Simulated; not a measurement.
## Run report: ZrNH4F3, molecular dynamics (part 1 of 4)

- system: ZrNH4F3
- method: RKS PBE/def2-SVP

It belongs to a series of runs on one base structure; here: dynamics from the highest image of the converged band. Figures and captions count atoms from 1; the log counts them from 0 in places.

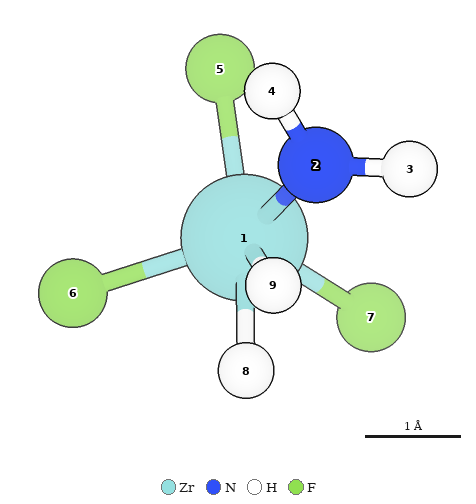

Fig. 1: The structure as given in the input (ball-and-stick view, seen at an oblique angle; atoms are numbered from 1 in the order of the input). Sticks mark near contacts. Bond lengths as drawn: F–Zr 1.91 to 1.92 Å, H–N 1.03 Å, H–Zr 2.10 to 2.11 Å and N–Zr 2.20 Å.

Input file
```yaml
crystal:
  periodic: [false, false, false]
  atoms:
    - { symbol: Zr, position_ang: [-0.297184, -0.071331, 0.071896] }
    - { symbol: "N", position_ang: [-0.126034, -0.072917, 2.265158] }
    - { symbol: H, position_ang: [-0.292679, -0.897546, 2.855731] }
    - { symbol: H, position_ang: [0.503548, 0.57155, 2.761734] }
    - { symbol: F, position_ang: [1.61265, 0.030846, -0.140979] }
    - { symbol: F, position_ang: [-0.706204, 1.500226, -0.940522] }
    - { symbol: F, position_ang: [-0.862237, -1.741295, -0.665865] }
    - { symbol: H, position_ang: [-2.074938, 0.376231, 1.105725] }
    - { symbol: H, position_ang: [-1.353421, 0.315737, 1.86202] }
basis:
  gaussian: { orbitals: def2-SVP }
hamiltonian:
  xc: pbe
md:
  timestep: 0.5
  n_steps: 200
  ensemble: nve
  temperature: 300.0
  initial_velocities: maxwell_boltzmann
  seed: 8871
```

Launch command:
```bash
dft run input.yaml --threads 2 --pin off --max-ram 3072MiB --backend cpu --events-out ev --progress --plain --runs-dir out
```

Output
```
Engine: dft, aarch64-unknown-linux-gnu
Functional definition: PBE
  parameter kappa = 0.804
  parameter beta = 0.06672455060314922
  exchange = pbe_x(kappa = kappa, mu = beta*pi^2/3)
  correlation = pbe_c(beta = beta)
1126 factors; their error is unknown
mean field evaluation 1: about -10963.9988 eV, gradient 8.2e1 eV
mean field evaluation 2: about -10865.4199 eV, gradient 2.4e2 eV
mean field evaluation 4: about -10975.0038 eV, gradient 2.4e1 eV
mean field evaluation 8: about -10976.0733 eV, gradient 1.3e-1 eV
mean field evaluation 16: about -10976.0230 eV, gradient 2.1e-3 eV
mean field -10976.02300040 eV, -403.3614054492 hartree, gradient 2.3e-5 eV, S^2 0.000000; 0 other end points of the search recorded, 0 dependent functions left out
the calculation of the forces begins
reference -10976.02308255 eV, -403.3614084681 hartree; 25, 25 occupied and 82, 82 virtual orbitals, 1126 factors
md step     0: t =     0.00 fs  T =   300.0 K  F+E_penalty+E_count = -10976.02300040 eV  E_kin = 0.271446 eV  conserved = -10975.75155440 eV  (29 SCF iters)
these checks for a lower state are left out or cut short: starts, cluster_reference, orbital_swaps, neighbouring_geometries, increment
1126 factors; their error is unknown
mean field -10976.01438869 eV, -403.3610889745 hartree, gradient 2.5e-5 eV, S^2 0.000000; 0 other end points of the search recorded, 0 dependent functions left out
the calculation of the forces begins
reference -10976.01447083 eV, -403.3610919934 hartree; 25, 25 occupied and 82, 82 virtual orbitals, 1126 factors
md step     1: t =     0.50 fs  T =   290.7 K  F+E_penalty+E_count = -10976.01438869 eV  E_kin = 0.263022 eV  conserved = -10975.75136689 eV  (31 SCF iters)
[... from here on the SCF iterations and repeated set-up lines of each step are left out, up to the last step ...]
md step     2: t =     1.00 fs  T =   266.5 K  F+E_penalty+E_count = -10975.99195786 eV  E_kin = 0.241133 eV  conserved = -10975.75082453 eV  (31 SCF iters)
md step     3: t =     1.50 fs  T =   236.6 K  F+E_penalty+E_count = -10975.96423160 eV  E_kin = 0.214080 eV  conserved = -10975.75015151 eV  (31 SCF iters)
md step     4: t =     2.00 fs  T =   212.2 K  F+E_penalty+E_count = -10975.94167524 eV  E_kin = 0.192014 eV  conserved = -10975.74966146 eV  (31 SCF iters)
md step     5: t =     2.50 fs  T =   201.5 K  F+E_penalty+E_count = -10975.93187952 eV  E_kin = 0.182290 eV  conserved = -10975.74958977 eV  (31 SCF iters)
md step     6: t =     3.00 fs  T =   205.6 K  F+E_penalty+E_count = -10975.93599398 eV  E_kin = 0.186052 eV  conserved = -10975.74994233 eV  (31 SCF iters)
md step     7: t =     3.50 fs  T =   218.9 K  F+E_penalty+E_count = -10975.94860440 eV  E_kin = 0.198097 eV  conserved = -10975.75050724 eV  (31 SCF iters)
md step     8: t =     4.00 fs  T =   232.0 K  F+E_penalty+E_count = -10975.96090069 eV  E_kin = 0.209888 eV  conserved = -10975.75101316 eV  (31 SCF iters)
md step     9: t =     4.50 fs  T =   236.1 K  F+E_penalty+E_count = -10975.96486356 eV  E_kin = 0.213591 eV  conserved = -10975.75127212 eV  (31 SCF iters)
md step    10: t =     5.00 fs  T =   226.7 K  F+E_penalty+E_count = -10975.95631319 eV  E_kin = 0.205100 eV  conserved = -10975.75121273 eV  (32 SCF iters)
md step    11: t =     5.50 fs  T =   204.8 K  F+E_penalty+E_count = -10975.93615992 eV  E_kin = 0.185306 eV  conserved = -10975.75085403 eV  (32 SCF iters)
md step    12: t =     6.00 fs  T =   176.6 K  F+E_penalty+E_count = -10975.91010158 eV  E_kin = 0.159800 eV  conserved = -10975.75030123 eV  (33 SCF iters)
md step    13: t =     6.50 fs  T =   151.5 K  F+E_penalty+E_count = -10975.88685580 eV  E_kin = 0.137099 eV  conserved = -10975.74975648 eV  (33 SCF iters)
md step    14: t =     7.00 fs  T =   138.6 K  F+E_penalty+E_count = -10975.87491573 eV  E_kin = 0.125446 eV  conserved = -10975.74947004 eV  (32 SCF iters)
md step    15: t =     7.50 fs  T =   142.7 K  F+E_penalty+E_count = -10975.87868853 eV  E_kin = 0.129081 eV  conserved = -10975.74960741 eV  (33 SCF iters)
md step    16: t =     8.00 fs  T =   161.2 K  F+E_penalty+E_count = -10975.89602594 eV  E_kin = 0.145901 eV  conserved = -10975.75012463 eV  (33 SCF iters)
md step    17: t =     8.50 fs  T =   185.8 K  F+E_penalty+E_count = -10975.91891501 eV  E_kin = 0.168130 eV  conserved = -10975.75078517 eV  (33 SCF iters)
md step    18: t =     9.00 fs  T =   205.3 K  F+E_penalty+E_count = -10975.93709570 eV  E_kin = 0.185798 eV  conserved = -10975.75129815 eV  (32 SCF iters)
md step    19: t =     9.50 fs  T =   211.2 K  F+E_penalty+E_count = -10975.94257225 eV  E_kin = 0.191117 eV  conserved = -10975.75145497 eV  (33 SCF iters)
md step    20: t =    10.00 fs  T =   200.8 K  F+E_penalty+E_count = -10975.93291400 eV  E_kin = 0.181721 eV  conserved = -10975.75119327 eV  (33 SCF iters)
md step    21: t =    10.50 fs  T =   178.6 K  F+E_penalty+E_count = -10975.91224449 eV  E_kin = 0.161631 eV  conserved = -10975.75061377 eV  (31 SCF iters)
md step    22: t =    11.00 fs  T =   154.3 K  F+E_penalty+E_count = -10975.88960386 eV  E_kin = 0.139636 eV  conserved = -10975.74996786 eV  (31 SCF iters)
md step    23: t =    11.50 fs  T =   138.6 K  F+E_penalty+E_count = -10975.87500997 eV  E_kin = 0.125447 eV  conserved = -10975.74956283 eV  (31 SCF iters)
md step    24: t =    12.00 fs  T =   138.3 K  F+E_penalty+E_count = -10975.87475617 eV  E_kin = 0.125167 eV  conserved = -10975.74958882 eV  (32 SCF iters)
md step    25: t =    12.50 fs  T =   153.1 K  F+E_penalty+E_count = -10975.88852680 eV  E_kin = 0.138532 eV  conserved = -10975.74999526 eV  (31 SCF iters)
md step    26: t =    13.00 fs  T =   176.3 K  F+E_penalty+E_count = -10975.91010726 eV  E_kin = 0.159563 eV  conserved = -10975.75054383 eV  (31 SCF iters)
md step    27: t =    13.50 fs  T =   198.9 K  F+E_penalty+E_count = -10975.93094572 eV  E_kin = 0.179966 eV  conserved = -10975.75097960 eV  (31 SCF iters)
md step    28: t =    14.00 fs  T =   213.2 K  F+E_penalty+E_count = -10975.94410298 eV  E_kin = 0.192950 eV  conserved = -10975.75115335 eV  (32 SCF iters)
md step    29: t =    14.50 fs  T =   216.3 K  F+E_penalty+E_count = -10975.94671091 eV  E_kin = 0.195680 eV  conserved = -10975.75103095 eV  (31 SCF iters)
md step    30: t =    15.00 fs  T =   210.0 K  F+E_penalty+E_count = -10975.94063119 eV  E_kin = 0.189973 eV  conserved = -10975.75065773 eV  (31 SCF iters)
md step    31: t =    15.50 fs  T =   200.7 K  F+E_penalty+E_count = -10975.93174467 eV  E_kin = 0.181598 eV  conserved = -10975.75014701 eV  (31 SCF iters)
md step    32: t =    16.00 fs  T =   197.2 K  F+E_penalty+E_count = -10975.92807613 eV  E_kin = 0.178394 eV  conserved = -10975.74968221 eV  (32 SCF iters)
md step    33: t =    16.50 fs  T =   207.1 K  F+E_penalty+E_count = -10975.93685915 eV  E_kin = 0.187389 eV  conserved = -10975.74946993 eV  (32 SCF iters)
md step    34: t =    17.00 fs  T =   234.0 K  F+E_penalty+E_count = -10975.96135212 eV  E_kin = 0.211722 eV  conserved = -10975.74963058 eV  (31 SCF iters)
md step    35: t =    17.50 fs  T =   275.1 K  F+E_penalty+E_count = -10975.99903943 eV  E_kin = 0.248929 eV  conserved = -10975.75011005 eV  (32 SCF iters)
md step    36: t =    18.00 fs  T =   322.5 K  F+E_penalty+E_count = -10976.04248148 eV  E_kin = 0.291778 eV  conserved = -10975.75070363 eV  (31 SCF iters)
md step    37: t =    18.50 fs  T =   366.1 K  F+E_penalty+E_count = -10976.08246100 eV  E_kin = 0.331292 eV  conserved = -10975.75116908 eV  (31 SCF iters)
md step    38: t =    19.00 fs  T =   398.3 K  F+E_penalty+E_count = -10976.11176185 eV  E_kin = 0.360432 eV  conserved = -10975.75132959 eV  (31 SCF iters)
md step    39: t =    19.50 fs  T =   416.5 K  F+E_penalty+E_count = -10976.12797869 eV  E_kin = 0.376858 eV  conserved = -10975.75112069 eV  (30 SCF iters)
md step    40: t =    20.00 fs  T =   424.3 K  F+E_penalty+E_count = -10976.13452471 eV  E_kin = 0.383913 eV  conserved = -10975.75061134 eV  (31 SCF iters)
md step    41: t =    20.50 fs  T =   430.4 K  F+E_penalty+E_count = -10976.13946758 eV  E_kin = 0.389455 eV  conserved = -10975.75001235 eV  (30 SCF iters)
md step    42: t =    21.00 fs  T =   444.9 K  F+E_penalty+E_count = -10976.15217362 eV  E_kin = 0.402555 eV  conserved = -10975.74961847 eV  (30 SCF iters)
md step    43: t =    21.50 fs  T =   474.3 K  F+E_penalty+E_count = -10976.17878550 eV  E_kin = 0.429135 eV  conserved = -10975.74965082 eV  (30 SCF iters)
md step    44: t =    22.00 fs  T =   518.1 K  F+E_penalty+E_count = -10976.21890030 eV  E_kin = 0.468797 eV  conserved = -10975.75010348 eV  (30 SCF iters)
md step    45: t =    22.50 fs  T =   569.1 K  F+E_penalty+E_count = -10976.26565925 eV  E_kin = 0.514914 eV  conserved = -10975.75074484 eV  (30 SCF iters)
md step    46: t =    23.00 fs  T =   616.6 K  F+E_penalty+E_count = -10976.30922093 eV  E_kin = 0.557944 eV  conserved = -10975.75127656 eV  (30 SCF iters)
md step    47: t =    23.50 fs  T =   651.9 K  F+E_penalty+E_count = -10976.34133010 eV  E_kin = 0.589836 eV  conserved = -10975.75149411 eV  (30 SCF iters)
md step    48: t =    24.00 fs  T =   671.1 K  F+E_penalty+E_count = -10976.35855111 eV  E_kin = 0.607204 eV  conserved = -10975.75134697 eV  (30 SCF iters)
md step    49: t =    24.50 fs  T =   676.6 K  F+E_penalty+E_count = -10976.36315518 eV  E_kin = 0.612241 eV  conserved = -10975.75091375 eV  (30 SCF iters)
md step    50: t =    25.00 fs  T =   675.9 K  F+E_penalty+E_count = -10976.36190825 eV  E_kin = 0.611545 eV  conserved = -10975.75036292 eV  (30 SCF iters)
md step    51: t =    25.50 fs  T =   678.0 K  F+E_penalty+E_count = -10976.36339072 eV  E_kin = 0.613481 eV  conserved = -10975.74990950 eV  (31 SCF iters)
md step    52: t =    26.00 fs  T =   690.6 K  F+E_penalty+E_count = -10976.37460274 eV  E_kin = 0.624854 eV  conserved = -10975.74974913 eV  (30 SCF iters)
md step    53: t =    26.50 fs  T =   716.2 K  F+E_penalty+E_count = -10976.39795745 eV  E_kin = 0.647994 eV  conserved = -10975.74996332 eV  (30 SCF iters)
md step    54: t =    27.00 fs  T =   751.1 K  F+E_penalty+E_count = -10976.43007894 eV  E_kin = 0.679618 eV  conserved = -10975.75046132 eV  (31 SCF iters)
md step    55: t =    27.50 fs  T =   787.1 K  F+E_penalty+E_count = -10976.46322920 eV  E_kin = 0.712207 eV  conserved = -10975.75102233 eV  (31 SCF iters)
md step    56: t =    28.00 fs  T =   814.9 K  F+E_penalty+E_count = -10976.48871177 eV  E_kin = 0.737300 eV  conserved = -10975.75141191 eV  (31 SCF iters)
md step    57: t =    28.50 fs  T =   827.8 K  F+E_penalty+E_count = -10976.50052693 eV  E_kin = 0.749049 eV  conserved = -10975.75147764 eV  (31 SCF iters)
md step    58: t =    29.00 fs  T =   825.1 K  F+E_penalty+E_count = -10976.49778363 eV  E_kin = 0.746596 eV  conserved = -10975.75118727 eV  (31 SCF iters)
md step    59: t =    29.50 fs  T =   811.8 K  F+E_penalty+E_count = -10976.48517499 eV  E_kin = 0.734530 eV  conserved = -10975.75064500 eV  (29 SCF iters)
md step    60: t =    30.00 fs  T =   797.0 K  F+E_penalty+E_count = -10976.47125813 eV  E_kin = 0.721171 eV  conserved = -10975.75008762 eV  (30 SCF iters)
md step    61: t =    30.50 fs  T =   790.1 K  F+E_penalty+E_count = -10976.46472703 eV  E_kin = 0.714928 eV  conserved = -10975.74979907 eV  (30 SCF iters)
md step    62: t =    31.00 fs  T =   795.9 K  F+E_penalty+E_count = -10976.47010056 eV  E_kin = 0.720168 eV  conserved = -10975.74993286 eV  (29 SCF iters)
md step    63: t =    31.50 fs  T =   812.4 K  F+E_penalty+E_count = -10976.48544350 eV  E_kin = 0.735055 eV  conserved = -10975.75038824 eV  (29 SCF iters)
md step    64: t =    32.00 fs  T =   832.1 K  F+E_penalty+E_count = -10976.50383642 eV  E_kin = 0.752941 eV  conserved = -10975.75089546 eV  (30 SCF iters)
md step    65: t =    32.50 fs  T =   846.7 K  F+E_penalty+E_count = -10976.51735885 eV  E_kin = 0.766129 eV  conserved = -10975.75123008 eV  (29 SCF iters)
md step    66: t =    33.00 fs  T =   850.1 K  F+E_penalty+E_count = -10976.52053179 eV  E_kin = 0.769203 eV  conserved = -10975.75132856 eV  (28 SCF iters)
md step    67: t =    33.50 fs  T =   840.3 K  F+E_penalty+E_count = -10976.51150920 eV  E_kin = 0.760290 eV  conserved = -10975.75121961 eV  (31 SCF iters)
md step    68: t =    34.00 fs  T =   818.8 K  F+E_penalty+E_count = -10976.49181367 eV  E_kin = 0.740883 eV  conserved = -10975.75093098 eV  (31 SCF iters)
md step    69: t =    34.50 fs  T =   790.6 K  F+E_penalty+E_count = -10976.46589187 eV  E_kin = 0.715390 eV  conserved = -10975.75050204 eV  (31 SCF iters)
md step    70: t =    35.00 fs  T =   762.9 K  F+E_penalty+E_count = -10976.44034419 eV  E_kin = 0.690286 eV  conserved = -10975.75005861 eV  (31 SCF iters)
md step    71: t =    35.50 fs  T =   742.8 K  F+E_penalty+E_count = -10976.42191867 eV  E_kin = 0.672123 eV  conserved = -10975.74979549 eV  (30 SCF iters)
md step    72: t =    36.00 fs  T =   734.7 K  F+E_penalty+E_count = -10976.41458430 eV  E_kin = 0.664734 eV  conserved = -10975.74985074 eV  (30 SCF iters)
md step    73: t =    36.50 fs  T =   737.5 K  F+E_penalty+E_count = -10976.41746756 eV  E_kin = 0.667263 eV  conserved = -10975.75020471 eV  (31 SCF iters)
md step    74: t =    37.00 fs  T =   745.4 K  F+E_penalty+E_count = -10976.42512414 eV  E_kin = 0.674424 eV  conserved = -10975.75069984 eV  (31 SCF iters)
md step    75: t =    37.50 fs  T =   750.2 K  F+E_penalty+E_count = -10976.42992235 eV  E_kin = 0.678787 eV  conserved = -10975.75113577 eV  (31 SCF iters)
md step    76: t =    38.00 fs  T =   744.7 K  F+E_penalty+E_count = -10976.42517746 eV  E_kin = 0.673835 eV  conserved = -10975.75134196 eV  (31 SCF iters)
md step    77: t =    38.50 fs  T =   725.7 K  F+E_penalty+E_count = -10976.40787435 eV  E_kin = 0.656663 eV  conserved = -10975.75121110 eV  (31 SCF iters)
md step    78: t =    39.00 fs  T =   695.8 K  F+E_penalty+E_count = -10976.38034134 eV  E_kin = 0.629603 eV  conserved = -10975.75073790 eV  (29 SCF iters)
md step    79: t =    39.50 fs  T =   663.3 K  F+E_penalty+E_count = -10976.35020996 eV  E_kin = 0.600136 eV  conserved = -10975.75007434 eV  (29 SCF iters)
md step    80: t =    40.00 fs  T =   639.2 K  F+E_penalty+E_count = -10976.32791535 eV  E_kin = 0.578393 eV  conserved = -10975.74952196 eV  (29 SCF iters)
md step    81: t =    40.50 fs  T =   632.9 K  F+E_penalty+E_count = -10976.32201137 eV  E_kin = 0.572622 eV  conserved = -10975.74938897 eV  (28 SCF iters)
md step    82: t =    41.00 fs  T =   646.2 K  F+E_penalty+E_count = -10976.33451566 eV  E_kin = 0.584737 eV  conserved = -10975.74977881 eV  (29 SCF iters)
md step    83: t =    41.50 fs  T =   672.9 K  F+E_penalty+E_count = -10976.35937033 eV  E_kin = 0.608869 eV  conserved = -10975.75050120 eV  (29 SCF iters)
md step    84: t =    42.00 fs  T =   700.8 K  F+E_penalty+E_count = -10976.38532010 eV  E_kin = 0.634125 eV  conserved = -10975.75119490 eV  (29 SCF iters)
md step    85: t =    42.50 fs  T =   718.3 K  F+E_penalty+E_count = -10976.40143953 eV  E_kin = 0.649896 eV  conserved = -10975.75154401 eV  (29 SCF iters)
md step    86: t =    43.00 fs  T =   719.1 K  F+E_penalty+E_count = -10976.40207095 eV  E_kin = 0.650651 eV  conserved = -10975.75142028 eV  (29 SCF iters)
md step    87: t =    43.50 fs  T =   705.2 K  F+E_penalty+E_count = -10976.38894247 eV  E_kin = 0.638047 eV  conserved = -10975.75089546 eV  (29 SCF iters)
md step    88: t =    44.00 fs  T =   685.1 K  F+E_penalty+E_count = -10976.37010639 eV  E_kin = 0.619914 eV  conserved = -10975.75019224 eV  (28 SCF iters)
md step    89: t =    44.50 fs  T =   670.6 K  F+E_penalty+E_count = -10976.35642689 eV  E_kin = 0.606815 eV  conserved = -10975.74961224 eV  (28 SCF iters)
md step    90: t =    45.00 fs  T =   671.3 K  F+E_penalty+E_count = -10976.35685263 eV  E_kin = 0.607431 eV  conserved = -10975.74942173 eV  (28 SCF iters)
md step    91: t =    45.50 fs  T =   690.3 K  F+E_penalty+E_count = -10976.37430492 eV  E_kin = 0.624586 eV  conserved = -10975.74971912 eV  (28 SCF iters)
md step    92: t =    46.00 fs  T =   722.6 K  F+E_penalty+E_count = -10976.40419316 eV  E_kin = 0.653821 eV  conserved = -10975.75037192 eV  (31 SCF iters)
md step    93: t =    46.50 fs  T =   757.5 K  F+E_penalty+E_count = -10976.43645691 eV  E_kin = 0.685370 eV  conserved = -10975.75108691 eV  (28 SCF iters)
md step    94: t =    47.00 fs  T =   783.1 K  F+E_penalty+E_count = -10976.46009768 eV  E_kin = 0.708543 eV  conserved = -10975.75155444 eV  (29 SCF iters)
md step    95: t =    47.50 fs  T =   791.8 K  F+E_penalty+E_count = -10976.46800984 eV  E_kin = 0.716435 eV  conserved = -10975.75157506 eV  (31 SCF iters)
md step    96: t =    48.00 fs  T =   783.5 K  F+E_penalty+E_count = -10976.46009265 eV  E_kin = 0.708958 eV  conserved = -10975.75113444 eV  (31 SCF iters)
md step    97: t =    48.50 fs  T =   765.9 K  F+E_penalty+E_count = -10976.44340594 eV  E_kin = 0.692980 eV  conserved = -10975.75042604 eV  (31 SCF iters)
md step    98: t =    49.00 fs  T =   750.8 K  F+E_penalty+E_count = -10976.42908674 eV  E_kin = 0.679302 eV  conserved = -10975.74978517 eV  (30 SCF iters)
md step    99: t =    49.50 fs  T =   748.9 K  F+E_penalty+E_count = -10976.42712684 eV  E_kin = 0.677597 eV  conserved = -10975.74952994 eV  (30 SCF iters)
md step   100: t =    50.00 fs  T =   764.5 K  F+E_penalty+E_count = -10976.44150827 eV  E_kin = 0.691730 eV  conserved = -10975.74977866 eV  (29 SCF iters)
md step   101: t =    50.50 fs  T =   793.6 K  F+E_penalty+E_count = -10976.46842324 eV  E_kin = 0.718046 eV  conserved = -10975.75037742 eV  (30 SCF iters)
md step   102: t =    51.00 fs  T =   826.2 K  F+E_penalty+E_count = -10976.49859231 eV  E_kin = 0.747581 eV  conserved = -10975.75101144 eV  (29 SCF iters)
md step   103: t =    51.50 fs  T =   851.7 K  F+E_penalty+E_count = -10976.52205539 eV  E_kin = 0.770656 eV  conserved = -10975.75139981 eV  (29 SCF iters)
md step   104: t =    52.00 fs  T =   863.3 K  F+E_penalty+E_count = -10976.53254902 eV  E_kin = 0.781132 eV  conserved = -10975.75141708 eV  (30 SCF iters)
md step   105: t =    52.50 fs  T =   860.4 K  F+E_penalty+E_count = -10976.52957070 eV  E_kin = 0.778476 eV  conserved = -10975.75109497 eV  (30 SCF iters)
md step   106: t =    53.00 fs  T =   848.1 K  F+E_penalty+E_count = -10976.51795748 eV  E_kin = 0.767379 eV  conserved = -10975.75057832 eV  (30 SCF iters)
```

A run of the PBE/def2-SVP dynamics calculation behind this (9 atoms in its input) took 7.8 min (wall time) on 2 threads of Arm Neoverse V1, with a peak memory of 0.15 GiB. The host was shared with other jobs. The program was a development build.
